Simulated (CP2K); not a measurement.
# C2H7BOS (SMILES CC(S)BO): MNDO

What is the energy difference between two shapes of C2H7BOS at MNDO? 

Program for the calculation: CP2K 2026.2.

2 further runs of the same task are left out: 2 set aside as unsound or not needed.

**1. The system as given**

The species is C2H7BOS (12 atoms), meant as a singlet with charge 0. SMILES: `CC(S)BO`. The shape comes from a force field and isn't a relaxed structure. This is one conformer, not always the lowest.

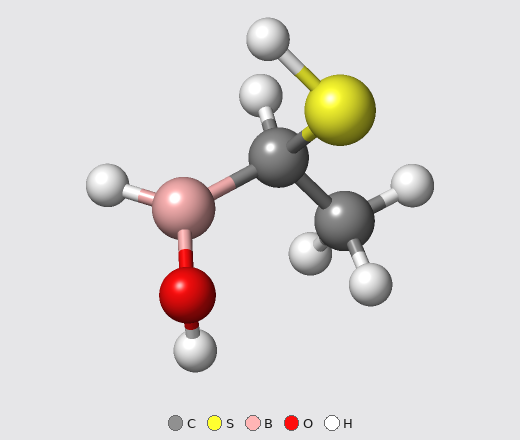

The structure, seen from a chosen angle (carbon grey, sulfur yellow, boron pink, oxygen red, hydrogen white).

**2. Energy and gradient at MNDO**

Contents of run.inp:

```
&GLOBAL
  PROJECT run
  RUN_TYPE ENERGY_FORCE
  PRINT_LEVEL MEDIUM
&END GLOBAL

&FORCE_EVAL
  METHOD QS
  &DFT
    &QS
      METHOD MNDO
      EPS_DEFAULT 1.0E-10
      &SE
        &COULOMB
          CUTOFF [angstrom] 50
          RC_RANGE [angstrom] 0
        &END COULOMB
        &EXCHANGE
          CUTOFF [angstrom] 50
          RC_RANGE [angstrom] 0
        &END EXCHANGE
      &END SE
    &END QS
    &POISSON
      PERIODIC NONE
      POISSON_SOLVER ANALYTIC
    &END POISSON
    &SCF
      SCF_GUESS ATOMIC
      EPS_SCF 1.0E-06
      MAX_SCF 100
      ADDED_MOS 4
      &DIAGONALIZATION
        ALGORITHM STANDARD
      &END DIAGONALIZATION
      &MIXING
        METHOD DIRECT_P_MIXING
        ALPHA 0.4
      &END MIXING
    &END SCF
    &PRINT
      &MOMENTS
        PERIODIC F
        REFERENCE COM
        MAX_MOMENT 1
      &END MOMENTS
      &MO ON
        ENERGIES T
        OCCUPATION_NUMBERS T
        NDIGITS 6
        &EACH
          QS_SCF 0
        &END EACH
        ADD_LAST NUMERIC
      &END MO
      &HIRSHFELD OFF
      &END HIRSHFELD
    &END PRINT
  &END DFT
  &SUBSYS
    &CELL
      ABC 14.3 13.3 14.2
      PERIODIC NONE
    &END CELL
    &COORD
      UNIT bohr
      C     -1.4036886     0.9269107     1.9906375
      C      0.7226313    -0.4040234     0.7882048
      S      3.4001842     1.6865806     0.5620045
      B      0.1683746    -1.4014209    -1.9681498
      O     -0.6500658     0.3218204    -4.0128334
      H     -0.9841694     1.6845019     3.8973712
      H     -1.9596460     2.6966392     0.8252434
      H     -3.0921589    -0.2209090     2.1089344
      H      1.2260543    -2.0031097     2.0902261
      H      5.1187012    -0.2870494    -0.0476211
      H      0.0778567    -3.6129674    -2.3402368
      H     -2.4787538     0.5087143    -3.8297190
    &END COORD
    &TOPOLOGY
      &CENTER_COORDINATES
      &END CENTER_COORDINATES
    &END TOPOLOGY
  &END SUBSYS
  &PRINT
    &FORCES ON
    &END FORCES
  &END PRINT
&END FORCE_EVAL
```

On the command line:

```console
OMP_NUM_THREADS=1 cp2k.psmp run.inp > run.out
```

Output, cut to the lines that bear on the results:

```text
CP2K| version string:                                       CP2K version 2026.2
[...]
 GLOBAL| Method name                                                        CP2K
[...]
 GLOBAL| Run type                                                   ENERGY_FORCE
[...]
                             - Atoms:                                         12
[...]
                             - Spherical basis functions:                     27
[...]
 Number of electrons:                                                         30
[...]
     1 P_Mix/Diag. 0.40E+00    0.0     0.81766297       -28.0160912461 -2.80E+01
[...]
    17 DIIS/Diag.  0.12E-06    0.0     0.00000029       -35.9013642221 -4.82E-12
  *** SCF run converged in    17 steps ***
  Core-core repulsion energy [eV]:                           2170.90723840272403
  Core Hamiltonian energy [eV]:                             -1540.77158209472918
  Two-electron integral energy [eV]:                        -3214.12291825919283
  Electronic energy [eV]:                                   -3147.83304122432537
  Total energy [eV]:                                         -976.92580282160145
  Atomic reference energy [eV]:                               974.52507428536978
  Heat of formation [kcal/mol]:                               -55.36211962750541
[...]
 SE_DIPOLE| Moment [Debye]          1.21702880       1.47818952      -1.03656866
 SE_DIPOLE| Derivative [a.u.]       0.00000000       0.00000000       0.00000000
 ENERGY| Total FORCE_EVAL ( QS ) energy [hartree]            -35.901364222100284
 FORCES| Atomic forces [hartree/bohr]
 FORCES|   Atom     x               y               z               |f|
 FORCES|      1 -3.05195113E-02  6.39621112E-02 -4.96195826E-03   7.10437420E-02
 FORCES|      2  5.54236880E-02  1.84514276E-03 -1.85529784E-02   5.84756595E-02
 FORCES|      3  1.75284730E-02 -7.17264198E-02 -1.03857326E-02   7.45640001E-02
 FORCES|      4 -4.28024763E-02  3.74582366E-02 -4.58949576E-02   7.30856935E-02
 FORCES|      5 -3.66057875E-03 -5.31262874E-02  6.51345264E-02   8.41326855E-02
 FORCES|      6  2.59968445E-03 -3.92275340E-03  2.81510163E-03   5.48371686E-03
 FORCES|      7  4.47182545E-03 -2.07578862E-02  1.58964454E-02   2.65251586E-02
 FORCES|      8 -1.70274990E-02 -1.32466912E-02  3.83635789E-03   2.19118277E-02
 FORCES|      9  3.88400973E-03  1.09760943E-03 -8.33337671E-03   9.25934368E-03
 FORCES|     10 -3.01952127E-02  4.78709227E-02  1.30715374E-02   5.80882191E-02
 FORCES|     11  9.36522845E-03  1.03352567E-02 -4.52693818E-03   1.46634991E-02
 FORCES|     12  3.09323690E-02  2.10758483E-04 -8.09802701E-03   3.19755205E-02
 FORCES| Sum     7.84095011E-16  5.13478149E-16 -1.29063427E-15
[...]
```

Run time: 1.3 s. Hardware: 1 thread of Intel Xeon Platinum 8259CL at 2.50GHz (Skylake/Cascade Lake), shared host; peak memory 0.19 GiB.

**3. The distorted shape, same level**

Contents of gas.inp:

```
&GLOBAL
  PROJECT_NAME gas
  RUN_TYPE ENERGY_FORCE
  PRINT_LEVEL MEDIUM
&END GLOBAL
&FORCE_EVAL
  METHOD Quickstep
  &DFT
    &QS
      METHOD MNDO
      EPS_DEFAULT 1.0E-10
      &SE
        &COULOMB
          CUTOFF [angstrom] 50
          RC_RANGE [angstrom] 0
        &END COULOMB
        &EXCHANGE
          CUTOFF [angstrom] 50
          RC_RANGE [angstrom] 0
        &END EXCHANGE
      &END SE
    &END QS
    &POISSON
      PERIODIC NONE
      POISSON_SOLVER ANALYTIC
    &END POISSON
    &SCF
      SCF_GUESS ATOMIC
      EPS_SCF 1.0E-06
      MAX_SCF 100
      ADDED_MOS 4
      &DIAGONALIZATION
        ALGORITHM STANDARD
      &END DIAGONALIZATION
      &MIXING
        METHOD DIRECT_P_MIXING
        ALPHA 0.4
      &END MIXING
    &END SCF
    &PRINT
      &MOMENTS
        PERIODIC F
        REFERENCE COM
        MAX_MOMENT 1
      &END MOMENTS
      &MO ON
        ENERGIES T
        OCCUPATION_NUMBERS T
        NDIGITS 6
        &EACH
          QS_SCF 0
        &END EACH
        ADD_LAST NUMERIC
      &END MO
      &HIRSHFELD OFF
      &END HIRSHFELD
    &END PRINT
  &END DFT
  &SUBSYS
    &CELL
      ABC 14.6 13.4 14.1
      PERIODIC NONE
    &END CELL
    &COORD
      UNIT bohr
      C     -1.4806344     1.0317546     2.0925920
      C      0.6775405    -0.3334271     0.4810336
      S      3.3744839     1.5683272     0.6090172
      B     -0.1892258    -1.6559991    -1.8957298
      O     -0.5372189     0.1095947    -3.9841663
      H     -1.0025753     1.5243967     3.7661070
      H     -1.8376982     2.6216454     0.9762873
      H     -3.3544566    -0.2057137     2.2603071
      H      1.5459415    -2.0212907     2.1324255
      H      5.3368984    -0.3538059    -0.0831782
      H     -0.0400962    -3.8373421    -2.3666023
      H     -2.4676913     0.7169621    -3.9575155
    &END COORD
    &TOPOLOGY
      &CENTER_COORDINATES
      &END CENTER_COORDINATES
    &END TOPOLOGY
  &END SUBSYS
  &PRINT
    &FORCES ON
    &END FORCES
  &END PRINT
&END FORCE_EVAL
```

On the command line:

```console
OMP_NUM_THREADS=1 cp2k.psmp -i gas.inp -o gas.out
```

Output, cut to the lines that bear on the results:

```text
CP2K| version string:                                       CP2K version 2026.2
[...]
 GLOBAL| Method name                                                        CP2K
[...]
 GLOBAL| Run type                                                   ENERGY_FORCE
[...]
                             - Atoms:                                         12
[...]
                             - Spherical basis functions:                     27
[...]
 Number of electrons:                                                         30
[...]
     1 P_Mix/Diag. 0.40E+00    0.0     0.77870936       -28.0779832091 -2.81E+01
[...]
    18 DIIS/Diag.  0.21E-06    0.0     0.00000035       -35.8281170829 -8.88E-13
  *** SCF run converged in    18 steps ***
  Core-core repulsion energy [eV]:                           2159.40763544120955
  Core Hamiltonian energy [eV]:                             -1537.96002477132311
  Two-electron integral energy [eV]:                        -3192.76051493911064
  Electronic energy [eV]:                                   -3134.34028224087842
  Total energy [eV]:                                         -974.93264679966865
  Atomic reference energy [eV]:                               974.52507428536978
  Heat of formation [kcal/mol]:                                -9.39884620562477
[...]
 SE_DIPOLE| Moment [Debye]          1.80764961       1.03649327      -0.80191720
 SE_DIPOLE| Derivative [a.u.]       0.00000000       0.00000000       0.00000000
 ENERGY| Total FORCE_EVAL ( QS ) energy [hartree]            -35.828117082872026
[...]
```

It took 1.1 s on 1 thread of Intel Xeon Platinum 8259CL at 2.50GHz (Skylake/Cascade Lake), shared host; peak memory 0.19 GiB.

**4. Outcome**

At MNDO:

| quantity | value |
| --- | --- |
| first shape: total energy | -35.90136 Eh |
| first shape: dipole moment | 2.18 D |
| first shape: HOMO energy | -9.69 eV |
| first shape: LUMO energy | 0.37 eV |
| first shape: HOMO–LUMO gap | 10.06 eV |
| first shape: heat of formation at this unrelaxed shape | -55.4 kcal/mol |
| first shape: largest force on an atom | 4.326 eV/Å |
| distorted shape: total energy | -35.82812 Eh |
| distorted shape: dipole moment | 2.23 D |
| distorted shape: HOMO energy | -9.45 eV |
| distorted shape: LUMO energy | 0.26 eV |
| distorted shape: HOMO–LUMO gap | 9.71 eV |
| distorted shape: heat of formation at this unrelaxed shape | -9.4 kcal/mol |
| distorted shape: largest force on an atom | 8.907 eV/Å |
| energy change with the atoms displaced | 1.993 eV |

What this shows: With the atoms displaced the energy rises by 1.99 eV (192 kJ/mol). The first shape isn't relaxed at this level, so the change isn't measured from a minimum. The largest force (first shape) is 4.33 eV/Å: the shape isn't a stationary point for this species at this level.
